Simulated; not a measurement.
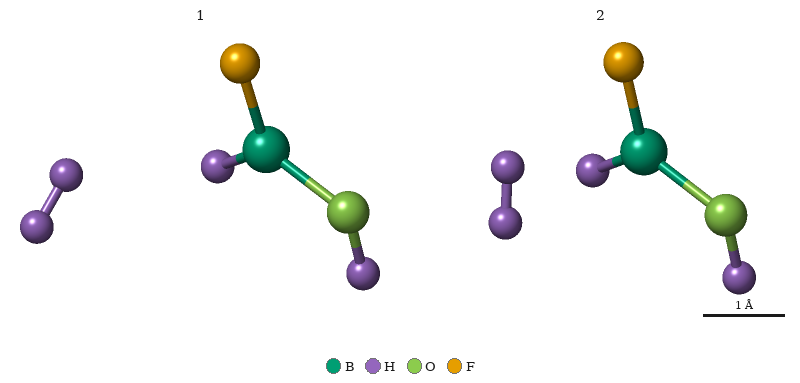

Two geometries of BH4OF, drawn at one scale. One is the start of a relaxation, the other its converged end. A ball-and-stick model, seen at a tilt.

Computed with RKS BLYP-D4/def2-mTZVP. Set-up: no spin polarisation; force threshold 0.03 eV/Å; at most 50 steps.

Q: Which geometry has the lower energy?

A: Structure 1 is the relaxed one. The run was meant to prepare an end point of a later path (reaction) calculation, from a guessed geometry; whether the relaxed structure still is that end point isn't judged here. The atom that moves furthest after the best rigid fit is an H atom (1.08 Å). Largest moves by element: H 1.08 Å, B 0.36 Å, O 0.35 Å, F 0.27 Å. Some distances before and after: H–H 0.708 → 0.747 Å, B–F 1.335 → 1.344 Å. After 18 accepted moves (22 points after the start) the energy has fallen by 0.217 eV. The largest force component goes from 1.5 to 0.023 eV/Å. The line search rejected the trial steps at points 2, 10, 15, 19 of the run, counted from 0. The forces were under the threshold at step 6 (counted from 0), but the run went on from there.

Time and hardware: the BLYP-D4/def2-mTZVP relaxation behind this (7 atoms in its input) took 34 s on one thread of Arm Neoverse V2, with a peak memory of 0.13 GiB. Launch command: `dft run input.yaml --threads 1 --pin off --max-ram 2048MiB --backend cpu --events-out ev --progress --plain --runs-dir out`. The host was shared with other jobs. The program was a development build.
